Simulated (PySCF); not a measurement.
## Frequency calculation, with input and output: GeH₃Cl

GeH₃Cl, computed with RKS PBE0-D4/def2-TZVP, density fitting (PySCF 2.14.0).

The geometry comes from this level: PBE0-D4/def2-TZVP.

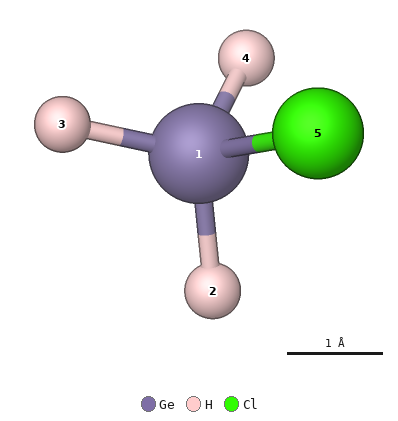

Fig. 1: The structure (ball-and-stick view, seen at a tilt; atoms are numbered from 1 in the order of the input). Sticks mark near contacts. Bond lengths as drawn: Cl–Ge 2.16 Å and Ge–H 1.53 Å.

Input file
```python
import json, numpy as np
from pyscf import gto, scf, dft, mp, cc
EV, BOHR = 27.211386245988, 0.529177210903
mol = gto.M(atom="""
Ge -0.134992 0.754953 -0.891418
H -1.120832 0.475526 -2.030236
H -0.822503 0.711185 0.476904
H 0.619285 2.071167 -1.104797
Cl 1.328665 -0.826591 -0.916905
""", basis="def2-tzvp", charge=0, spin=0, max_memory=7225, verbose=0)
def mean_field(mol, dm=None):
    mf = dft.RKS(mol, xc="pbe0").density_fit()
    mf.conv_tol = 1e-9; mf.grids.level = 4
    mf.kernel(dm0=dm)
    if not mf.converged: mf = mf.newton().run(mf.mo_coeff, mf.mo_occ)
    assert mf.converged
    return mf
def d4(mol):
    from pyscf.dispersion.dftd4 import DFTD4Dispersion
    real = gto.M(atom=[(mol.atom_pure_symbol(i), mol.atom_coord(i)) for i in range(5)], unit='B', charge=mol.charge, spin=None, basis='def2-svp', verbose=0)
    r = DFTD4Dispersion(real, xc="pbe0", atm=True).get_dispersion(grad=True); return r["energy"], r["gradient"]
def energy_and_gradient(mol, dm=None):
    mf = mean_field(mol, dm); e, g = d4(mol)
    return mf, (mf.e_tot + e) * EV, (mf.nuc_grad_method().kernel()[:5] + g) * EV / BOHR
out = {}
from pyscf.hessian import thermo
mf = mean_field(mol); n = mol.natm; h = mf.Hessian().kernel(); x0 = mol.atom_coords()
for i in range(n):
    for a in range(3):
        g = []
        for s in (1, -1):
            x = x0.copy(); x[i, a] += s * 0.005; g.append(d4(mol.set_geom_(x, unit='B', inplace=False))[1])
        h[i, :, a, :] += (g[0] - g[1]) / 0.01
for i in range(n): h[i, i] -= h[i].sum(0)  # translational sum rule: the analytic Hessian lacks the grid's response
w = thermo.harmonic_analysis(mol, h, imaginary_freq=False)['freq_wavenumber']; r = w[w > 0] * 1.239842e-4; T = [298.15, 498.15, 698.15, 898.15]
print("Vibrations: " + " ".join(f"{a:.2f}" for a in w) + f" cm⁻¹, zero-point energy {r.sum() / 2:.6f} eV")
A = [r.sum() / 2 + 8.617333e-5 * t * np.log(1 - np.exp(-r / 8.617333e-5 / t)).sum() for t in T]
out.update(energy=(mf.e_tot + d4(mol)[0]) * EV, converged=True, hessian=(h.transpose(0, 2, 1, 3).reshape(3 * n, -1) * EV / BOHR**2).round(5).tolist(), temperatures=T, free_energy=A)
out['s2'] = mf.spin_square()[0]; out['nelec'] = mol.nelec
print(f"Total energy {out['energy']:.6f} eV, <S^2> {out['s2']:.4f}")
json.dump(out, open("out.json", "w"), default=float)
```

Run as:
```bash
OMP_NUM_THREADS=4 python run.py
```

Output
```
Vibrations: 427.28 596.26 596.28 848.81 871.36 871.39 2176.74 2187.54 2187.58 cm⁻¹, zero-point energy 0.667235 eV
Total energy -69079.792215 eV, <S^2> 0.0000
```

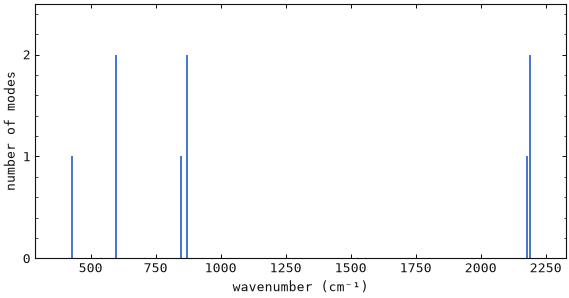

Fig. 2: Harmonic vibrational wavenumbers from the force constants; neighbouring modes closer than 8 cm⁻¹ are counted in one stick. 9 modes from 427 to 2188 cm⁻¹, none imaginary.

Results in brief

| quantity | value |
| --- | --- |
| outcome | converged |
| total energy | −69079.7922 eV |
| hardware | 4 threads of Intel Xeon @ 2.60GHz, 23 GiB of memory available, shared host |
| wall time | 32 s (CPU time 97 s) |
| peak memory | 1.4 GiB |
